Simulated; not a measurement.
## Molecular dynamics of GeH₂Cl₂ (part 1 of 4)

- system: GeH₂Cl₂
- method: RKS PBE-D4/def2-SVP

It belongs to a series of runs on one base structure; here: dynamics from the start. Figures and captions count atoms from 1; the log counts them from 0 in places.

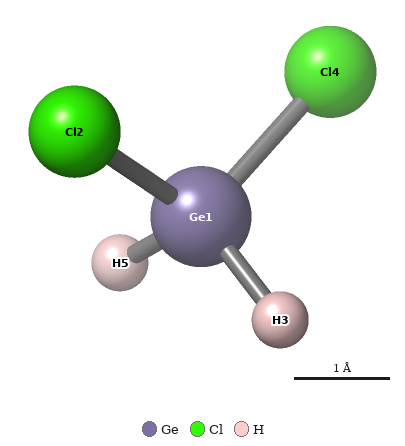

*The starting structure (ball-and-stick view, seen at a tilt; atoms are numbered from 1 in the order of the input). Sticks mark near contacts.*

Bond lengths as drawn: Cl–Ge 2.17 Å and Ge–H 1.54 Å.

The input
```yaml
crystal:
  periodic: [false, false, false]
  atoms:
    - { symbol: Ge, position_ang: [0.009353, -0.015615, -0.01236] }
    - { symbol: Cl, position_ang: [0.002131, -0.003508, 2.156654] }
    - { symbol: H, position_ang: [1.476822, 0.056679, -0.486751] }
    - { symbol: Cl, position_ang: [-1.015387, 1.759431, -0.722246] }
    - { symbol: H, position_ang: [-0.786919, -1.250286, -0.486996] }
basis:
  gaussian: { orbitals: def2-SVP }
hamiltonian:
  xc: pbe
  dispersion: d4
md:
  timestep: 0.5
  n_steps: 100
  ensemble: nve
  temperature: 100.0
  initial_velocities: maxwell_boltzmann
  seed: 267217
```

Launched with:
```bash
dft run input.yaml --threads 1 --pin off --max-ram 2048MiB --backend cpu --events-out ev --progress --plain --runs-dir out
```

Output
```
Engine: dft, aarch64-unknown-linux-gnu
Functional definition: PBE
  parameter kappa = 0.804
  parameter beta = 0.06672455060314922
  exchange = pbe_x(kappa = kappa, mu = beta*pi^2/3)
  correlation = pbe_c(beta = beta)
857 factors; their error is unknown
mean field evaluation 1: about -81563.4298 eV, gradient 2.4e1 eV
mean field evaluation 2: about -81562.8796 eV, gradient 3.2e1 eV
mean field evaluation 4: about -81564.3043 eV, gradient 1.1e0 eV
mean field evaluation 8: about -81564.2555 eV, gradient 4.7e-2 eV
mean field -81564.25549761 eV, -2997.4311032991 hartree, gradient 3.7e-5 eV, S^2 0.000000; 0 other end points of the search recorded, 0 dependent functions left out
the calculation of the forces begins
reference -81564.25552581 eV, -2997.4311043356 hartree; 34, 34 occupied and 44, 44 virtual orbitals, 857 factors
md step     0: t =     0.00 fs  T =   100.0 K  F+E_penalty+E_count = -81564.37526252 eV  E_kin = 0.038778 eV  conserved = -81564.33648452 eV  (24 SCF iters)
these checks for a lower state are left out or cut short: starts, cluster_reference, orbital_swaps, neighbouring_geometries, increment
857 factors; their error is unknown
mean field evaluation 16: about -81564.3070 eV, gradient 3.0e-1 eV
mean field -81564.25515980 eV, -2997.4310908848 hartree, gradient 2.5e-5 eV, S^2 0.000000; 0 other end points of the search recorded, 0 dependent functions left out
the calculation of the forces begins
reference -81564.25518801 eV, -2997.4310919217 hartree; 34, 34 occupied and 44, 44 virtual orbitals, 857 factors
md step     1: t =     0.50 fs  T =    99.1 K  F+E_penalty+E_count = -81564.37489397 eV  E_kin = 0.038414 eV  conserved = -81564.33648009 eV  (24 SCF iters)
[... from here on the SCF iterations and repeated set-up lines of each step are left out, up to the last step ...]
md step     2: t =     1.00 fs  T =    96.0 K  F+E_penalty+E_count = -81564.37371194 eV  E_kin = 0.037243 eV  conserved = -81564.33646927 eV  (24 SCF iters)
md step     3: t =     1.50 fs  T =    91.4 K  F+E_penalty+E_count = -81564.37188226 eV  E_kin = 0.035428 eV  conserved = -81564.33645426 eV  (24 SCF iters)
md step     4: t =     2.00 fs  T =    85.6 K  F+E_penalty+E_count = -81564.36964133 eV  E_kin = 0.033204 eV  conserved = -81564.33643702 eV  (24 SCF iters)
md step     5: t =     2.50 fs  T =    79.5 K  F+E_penalty+E_count = -81564.36726065 eV  E_kin = 0.030841 eV  conserved = -81564.33642003 eV  (21 SCF iters)
md step     6: t =     3.00 fs  T =    73.8 K  F+E_penalty+E_count = -81564.36500875 eV  E_kin = 0.028603 eV  conserved = -81564.33640544 eV  (18 SCF iters)
md step     7: t =     3.50 fs  T =    68.9 K  F+E_penalty+E_count = -81564.36311773 eV  E_kin = 0.026723 eV  conserved = -81564.33639487 eV  (18 SCF iters)
md step     8: t =     4.00 fs  T =    65.4 K  F+E_penalty+E_count = -81564.36175647 eV  E_kin = 0.025367 eV  conserved = -81564.33638941 eV  (18 SCF iters)
md step     9: t =     4.50 fs  T =    63.5 K  F+E_penalty+E_count = -81564.36101233 eV  E_kin = 0.024623 eV  conserved = -81564.33638952 eV  (18 SCF iters)
md step    10: t =     5.00 fs  T =    63.1 K  F+E_penalty+E_count = -81564.36088293 eV  E_kin = 0.024488 eV  conserved = -81564.33639532 eV  (18 SCF iters)
md step    11: t =     5.50 fs  T =    64.1 K  F+E_penalty+E_count = -81564.36127683 eV  E_kin = 0.024871 eV  conserved = -81564.33640596 eV  (18 SCF iters)
md step    12: t =     6.00 fs  T =    66.0 K  F+E_penalty+E_count = -81564.36202534 eV  E_kin = 0.025605 eV  conserved = -81564.33642016 eV  (18 SCF iters)
md step    13: t =     6.50 fs  T =    68.3 K  F+E_penalty+E_count = -81564.36290324 eV  E_kin = 0.026467 eV  conserved = -81564.33643632 eV  (20 SCF iters)
md step    14: t =     7.00 fs  T =    70.2 K  F+E_penalty+E_count = -81564.36365696 eV  E_kin = 0.027205 eV  conserved = -81564.33645206 eV  (21 SCF iters)
md step    15: t =     7.50 fs  T =    71.1 K  F+E_penalty+E_count = -81564.36403998 eV  E_kin = 0.027575 eV  conserved = -81564.33646495 eV  (24 SCF iters)
md step    16: t =     8.00 fs  T =    70.6 K  F+E_penalty+E_count = -81564.36385075 eV  E_kin = 0.027378 eV  conserved = -81564.33647313 eV  (24 SCF iters)
md step    17: t =     8.50 fs  T =    68.3 K  F+E_penalty+E_count = -81564.36296678 eV  E_kin = 0.026492 eV  conserved = -81564.33647457 eV  (24 SCF iters)
md step    18: t =     9.00 fs  T =    64.2 K  F+E_penalty+E_count = -81564.36137277 eV  E_kin = 0.024904 eV  conserved = -81564.33646844 eV  (24 SCF iters)
md step    19: t =     9.50 fs  T =    58.6 K  F+E_penalty+E_count = -81564.35917307 eV  E_kin = 0.022718 eV  conserved = -81564.33645510 eV  (24 SCF iters)
md step    20: t =    10.00 fs  T =    52.0 K  F+E_penalty+E_count = -81564.35658501 eV  E_kin = 0.020149 eV  conserved = -81564.33643629 eV  (24 SCF iters)
md step    21: t =    10.50 fs  T =    45.1 K  F+E_penalty+E_count = -81564.35391071 eV  E_kin = 0.017496 eV  conserved = -81564.33641501 eV  (18 SCF iters)
md step    22: t =    11.00 fs  T =    38.9 K  F+E_penalty+E_count = -81564.35148960 eV  E_kin = 0.015095 eV  conserved = -81564.33639502 eV  (24 SCF iters)
md step    23: t =    11.50 fs  T =    34.2 K  F+E_penalty+E_count = -81564.34963916 eV  E_kin = 0.013259 eV  conserved = -81564.33638018 eV  (18 SCF iters)
md step    24: t =    12.00 fs  T =    31.5 K  F+E_penalty+E_count = -81564.34859540 eV  E_kin = 0.012222 eV  conserved = -81564.33637327 eV  (18 SCF iters)
md step    25: t =    12.50 fs  T =    31.2 K  F+E_penalty+E_count = -81564.34846744 eV  E_kin = 0.012092 eV  conserved = -81564.33637580 eV  (17 SCF iters)
md step    26: t =    13.00 fs  T =    33.1 K  F+E_penalty+E_count = -81564.34921539 eV  E_kin = 0.012828 eV  conserved = -81564.33638714 eV  (18 SCF iters)
md step    27: t =    13.50 fs  T =    36.8 K  F+E_penalty+E_count = -81564.35065899 eV  E_kin = 0.014254 eV  conserved = -81564.33640516 eV  (18 SCF iters)
md step    28: t =    14.00 fs  T =    41.5 K  F+E_penalty+E_count = -81564.35251294 eV  E_kin = 0.016087 eV  conserved = -81564.33642628 eV  (18 SCF iters)
md step    29: t =    14.50 fs  T =    46.4 K  F+E_penalty+E_count = -81564.35444193 eV  E_kin = 0.017995 eV  conserved = -81564.33644661 eV  (18 SCF iters)
md step    30: t =    15.00 fs  T =    50.7 K  F+E_penalty+E_count = -81564.35612133 eV  E_kin = 0.019659 eV  conserved = -81564.33646270 eV  (24 SCF iters)
md step    31: t =    15.50 fs  T =    53.7 K  F+E_penalty+E_count = -81564.35729131 eV  E_kin = 0.020819 eV  conserved = -81564.33647212 eV  (24 SCF iters)
md step    32: t =    16.00 fs  T =    55.0 K  F+E_penalty+E_count = -81564.35779477 eV  E_kin = 0.021321 eV  conserved = -81564.33647403 eV  (24 SCF iters)
md step    33: t =    16.50 fs  T =    54.5 K  F+E_penalty+E_count = -81564.35759366 eV  E_kin = 0.021125 eV  conserved = -81564.33646863 eV  (24 SCF iters)
md step    34: t =    17.00 fs  T =    52.4 K  F+E_penalty+E_count = -81564.35676540 eV  E_kin = 0.020308 eV  conserved = -81564.33645743 eV  (24 SCF iters)
md step    35: t =    17.50 fs  T =    49.1 K  F+E_penalty+E_count = -81564.35548156 eV  E_kin = 0.019039 eV  conserved = -81564.33644258 eV  (24 SCF iters)
md step    36: t =    18.00 fs  T =    45.3 K  F+E_penalty+E_count = -81564.35397545 eV  E_kin = 0.017549 eV  conserved = -81564.33642611 eV  (18 SCF iters)
md step    37: t =    18.50 fs  T =    41.5 K  F+E_penalty+E_count = -81564.35250609 eV  E_kin = 0.016096 eV  conserved = -81564.33641050 eV  (18 SCF iters)
md step    38: t =    19.00 fs  T =    38.5 K  F+E_penalty+E_count = -81564.35132085 eV  E_kin = 0.014923 eV  conserved = -81564.33639767 eV  (18 SCF iters)
md step    39: t =    19.50 fs  T =    36.7 K  F+E_penalty+E_count = -81564.35062353 eV  E_kin = 0.014234 eV  conserved = -81564.33638917 eV  (18 SCF iters)
md step    40: t =    20.00 fs  T =    36.5 K  F+E_penalty+E_count = -81564.35054947 eV  E_kin = 0.014163 eV  conserved = -81564.33638599 eV  (18 SCF iters)
md step    41: t =    20.50 fs  T =    38.1 K  F+E_penalty+E_count = -81564.35114946 eV  E_kin = 0.014761 eV  conserved = -81564.33638851 eV  (17 SCF iters)
md step    42: t =    21.00 fs  T =    41.2 K  F+E_penalty+E_count = -81564.35238340 eV  E_kin = 0.015987 eV  conserved = -81564.33639653 eV  (18 SCF iters)
md step    43: t =    21.50 fs  T =    45.7 K  F+E_penalty+E_count = -81564.35412400 eV  E_kin = 0.017715 eV  conserved = -81564.33640919 eV  (18 SCF iters)
md step    44: t =    22.00 fs  T =    50.9 K  F+E_penalty+E_count = -81564.35617064 eV  E_kin = 0.019745 eV  conserved = -81564.33642514 eV  (21 SCF iters)
md step    45: t =    22.50 fs  T =    56.3 K  F+E_penalty+E_count = -81564.35827209 eV  E_kin = 0.021830 eV  conserved = -81564.33644231 eV  (21 SCF iters)
md step    46: t =    23.00 fs  T =    61.1 K  F+E_penalty+E_count = -81564.36015789 eV  E_kin = 0.023700 eV  conserved = -81564.33645834 eV  (24 SCF iters)
md step    47: t =    23.50 fs  T =    64.7 K  F+E_penalty+E_count = -81564.36157514 eV  E_kin = 0.025104 eV  conserved = -81564.33647115 eV  (24 SCF iters)
md step    48: t =    24.00 fs  T =    66.7 K  F+E_penalty+E_count = -81564.36232583 eV  E_kin = 0.025847 eV  conserved = -81564.33647845 eV  (24 SCF iters)
md step    49: t =    24.50 fs  T =    66.6 K  F+E_penalty+E_count = -81564.36230138 eV  E_kin = 0.025823 eV  conserved = -81564.33647853 eV  (24 SCF iters)
md step    50: t =    25.00 fs  T =    64.6 K  F+E_penalty+E_count = -81564.36150712 eV  E_kin = 0.025036 eV  conserved = -81564.33647088 eV  (24 SCF iters)
md step    51: t =    25.50 fs  T =    60.9 K  F+E_penalty+E_count = -81564.36006998 eV  E_kin = 0.023614 eV  conserved = -81564.33645626 eV  (24 SCF iters)
md step    52: t =    26.00 fs  T =    56.2 K  F+E_penalty+E_count = -81564.35822571 eV  E_kin = 0.021789 eV  conserved = -81564.33643682 eV  (24 SCF iters)
md step    53: t =    26.50 fs  T =    51.2 K  F+E_penalty+E_count = -81564.35628438 eV  E_kin = 0.019869 eV  conserved = -81564.33641587 eV  (21 SCF iters)
md step    54: t =    27.00 fs  T =    46.9 K  F+E_penalty+E_count = -81564.35457814 eV  E_kin = 0.018181 eV  conserved = -81564.33639740 eV  (18 SCF iters)
md step    55: t =    27.50 fs  T =    43.9 K  F+E_penalty+E_count = -81564.35340024 eV  E_kin = 0.017015 eV  conserved = -81564.33638485 eV  (18 SCF iters)
md step    56: t =    28.00 fs  T =    42.7 K  F+E_penalty+E_count = -81564.35294903 eV  E_kin = 0.016568 eV  conserved = -81564.33638080 eV  (18 SCF iters)
md step    57: t =    28.50 fs  T =    43.6 K  F+E_penalty+E_count = -81564.35328865 eV  E_kin = 0.016903 eV  conserved = -81564.33638603 eV  (18 SCF iters)
md step    58: t =    29.00 fs  T =    46.3 K  F+E_penalty+E_count = -81564.35433716 eV  E_kin = 0.017938 eV  conserved = -81564.33639938 eV  (18 SCF iters)
md step    59: t =    29.50 fs  T =    50.2 K  F+E_penalty+E_count = -81564.35588446 eV  E_kin = 0.019466 eV  conserved = -81564.33641801 eV  (18 SCF iters)
md step    60: t =    30.00 fs  T =    54.7 K  F+E_penalty+E_count = -81564.35763579 eV  E_kin = 0.021197 eV  conserved = -81564.33643831 eV  (21 SCF iters)
md step    61: t =    30.50 fs  T =    58.8 K  F+E_penalty+E_count = -81564.35926905 eV  E_kin = 0.022813 eV  conserved = -81564.33645644 eV  (24 SCF iters)
md step    62: t =    31.00 fs  T =    62.0 K  F+E_penalty+E_count = -81564.36049411 eV  E_kin = 0.024025 eV  conserved = -81564.33646938 eV  (24 SCF iters)
md step    63: t =    31.50 fs  T =    63.5 K  F+E_penalty+E_count = -81564.36110095 eV  E_kin = 0.024626 eV  conserved = -81564.33647531 eV  (23 SCF iters)
md step    64: t =    32.00 fs  T =    63.2 K  F+E_penalty+E_count = -81564.36098928 eV  E_kin = 0.024516 eV  conserved = -81564.33647377 eV  (24 SCF iters)
md step    65: t =    32.50 fs  T =    61.1 K  F+E_penalty+E_count = -81564.36017665 eV  E_kin = 0.023711 eV  conserved = -81564.33646546 eV  (24 SCF iters)
md step    66: t =    33.00 fs  T =    57.6 K  F+E_penalty+E_count = -81564.35878762 eV  E_kin = 0.022335 eV  conserved = -81564.33645241 eV  (24 SCF iters)
md step    67: t =    33.50 fs  T =    53.1 K  F+E_penalty+E_count = -81564.35702664 eV  E_kin = 0.020590 eV  conserved = -81564.33643636 eV  (24 SCF iters)
md step    68: t =    34.00 fs  T =    48.3 K  F+E_penalty+E_count = -81564.35514502 eV  E_kin = 0.018725 eV  conserved = -81564.33641985 eV  (21 SCF iters)
md step    69: t =    34.50 fs  T =    43.8 K  F+E_penalty+E_count = -81564.35340300 eV  E_kin = 0.016998 eV  conserved = -81564.33640505 eV  (18 SCF iters)
md step    70: t =    35.00 fs  T =    40.3 K  F+E_penalty+E_count = -81564.35203505 eV  E_kin = 0.015641 eV  conserved = -81564.33639376 eV  (24 SCF iters)
md step    71: t =    35.50 fs  T =    38.3 K  F+E_penalty+E_count = -81564.35122077 eV  E_kin = 0.014833 eV  conserved = -81564.33638727 eV  (18 SCF iters)
md step    72: t =    36.00 fs  T =    37.8 K  F+E_penalty+E_count = -81564.35106358 eV  E_kin = 0.014677 eV  conserved = -81564.33638632 eV  (18 SCF iters)
md step    73: t =    36.50 fs  T =    39.2 K  F+E_penalty+E_count = -81564.35157880 eV  E_kin = 0.015188 eV  conserved = -81564.33639104 eV  (18 SCF iters)
md step    74: t =    37.00 fs  T =    42.0 K  F+E_penalty+E_count = -81564.35269152 eV  E_kin = 0.016291 eV  conserved = -81564.33640096 eV  (18 SCF iters)
md step    75: t =    37.50 fs  T =    46.0 K  F+E_penalty+E_count = -81564.35424452 eV  E_kin = 0.017830 eV  conserved = -81564.33641499 eV  (18 SCF iters)
md step    76: t =    38.00 fs  T =    50.5 K  F+E_penalty+E_count = -81564.35601602 eV  E_kin = 0.019585 eV  conserved = -81564.33643150 eV  (18 SCF iters)
md step    77: t =    38.50 fs  T =    54.9 K  F+E_penalty+E_count = -81564.35774617 eV  E_kin = 0.021298 eV  conserved = -81564.33644839 eV  (21 SCF iters)
md step    78: t =    39.00 fs  T =    58.6 K  F+E_penalty+E_count = -81564.35917043 eV  E_kin = 0.022707 eV  conserved = -81564.33646313 eV  (24 SCF iters)
md step    79: t =    39.50 fs  T =    60.8 K  F+E_penalty+E_count = -81564.36005767 eV  E_kin = 0.023584 eV  conserved = -81564.33647381 eV  (24 SCF iters)
md step    80: t =    40.00 fs  T =    61.3 K  F+E_penalty+E_count = -81564.36024573 eV  E_kin = 0.023768 eV  conserved = -81564.33647818 eV  (24 SCF iters)
md step    81: t =    40.50 fs  T =    59.8 K  F+E_penalty+E_count = -81564.35967274 eV  E_kin = 0.023198 eV  conserved = -81564.33647513 eV  (24 SCF iters)
md step    82: t =    41.00 fs  T =    56.6 K  F+E_penalty+E_count = -81564.35839435 eV  E_kin = 0.021930 eV  conserved = -81564.33646464 eV  (24 SCF iters)
md step    83: t =    41.50 fs  T =    51.9 K  F+E_penalty+E_count = -81564.35658306 eV  E_kin = 0.020135 eV  conserved = -81564.33644806 eV  (24 SCF iters)
md step    84: t =    42.00 fs  T =    46.6 K  F+E_penalty+E_count = -81564.35450621 eV  E_kin = 0.018078 eV  conserved = -81564.33642802 eV  (18 SCF iters)
md step    85: t =    42.50 fs  T =    41.5 K  F+E_penalty+E_count = -81564.35248385 eV  E_kin = 0.016076 eV  conserved = -81564.33640810 eV  (18 SCF iters)
md step    86: t =    43.00 fs  T =    37.2 K  F+E_penalty+E_count = -81564.35083263 eV  E_kin = 0.014440 eV  conserved = -81564.33639214 eV  (18 SCF iters)
md step    87: t =    43.50 fs  T =    34.6 K  F+E_penalty+E_count = -81564.34980636 eV  E_kin = 0.013423 eV  conserved = -81564.33638315 eV  (18 SCF iters)
md step    88: t =    44.00 fs  T =    33.9 K  F+E_penalty+E_count = -81564.34954720 eV  E_kin = 0.013164 eV  conserved = -81564.33638300 eV  (18 SCF iters)
md step    89: t =    44.50 fs  T =    35.2 K  F+E_penalty+E_count = -81564.35005773 eV  E_kin = 0.013666 eV  conserved = -81564.33639164 eV  (18 SCF iters)
md step    90: t =    45.00 fs  T =    38.2 K  F+E_penalty+E_count = -81564.35120158 eV  E_kin = 0.014794 eV  conserved = -81564.33640717 eV  (18 SCF iters)
md step    91: t =    45.50 fs  T =    42.0 K  F+E_penalty+E_count = -81564.35273239 eV  E_kin = 0.016306 eV  conserved = -81564.33642658 eV  (18 SCF iters)
md step    92: t =    46.00 fs  T =    46.2 K  F+E_penalty+E_count = -81564.35434257 eV  E_kin = 0.017897 eV  conserved = -81564.33644604 eV  (21 SCF iters)
md step    93: t =    46.50 fs  T =    49.7 K  F+E_penalty+E_count = -81564.35572172 eV  E_kin = 0.019260 eV  conserved = -81564.33646210 eV  (24 SCF iters)
md step    94: t =    47.00 fs  T =    51.9 K  F+E_penalty+E_count = -81564.35661080 eV  E_kin = 0.020139 eV  conserved = -81564.33647226 eV  (24 SCF iters)
md step    95: t =    47.50 fs  T =    52.5 K  F+E_penalty+E_count = -81564.35684245 eV  E_kin = 0.020367 eV  conserved = -81564.33647526 eV  (24 SCF iters)
md step    96: t =    48.00 fs  T =    51.3 K  F+E_penalty+E_count = -81564.35636183 eV  E_kin = 0.019891 eV  conserved = -81564.33647115 eV  (24 SCF iters)
md step    97: t =    48.50 fs  T =    48.4 K  F+E_penalty+E_count = -81564.35522703 eV  E_kin = 0.018766 eV  conserved = -81564.33646096 eV  (24 SCF iters)
md step    98: t =    49.00 fs  T =    44.2 K  F+E_penalty+E_count = -81564.35359276 eV  E_kin = 0.017146 eV  conserved = -81564.33644682 eV  (24 SCF iters)
```

Time and hardware: the PBE-D4/def2-SVP dynamics run behind this (5 atoms in its input) needed 2.4 min of wall time on one thread of Arm Neoverse V2, with a peak memory of 0.13 GiB. The host was shared, so the time is rough. The program was a development build.
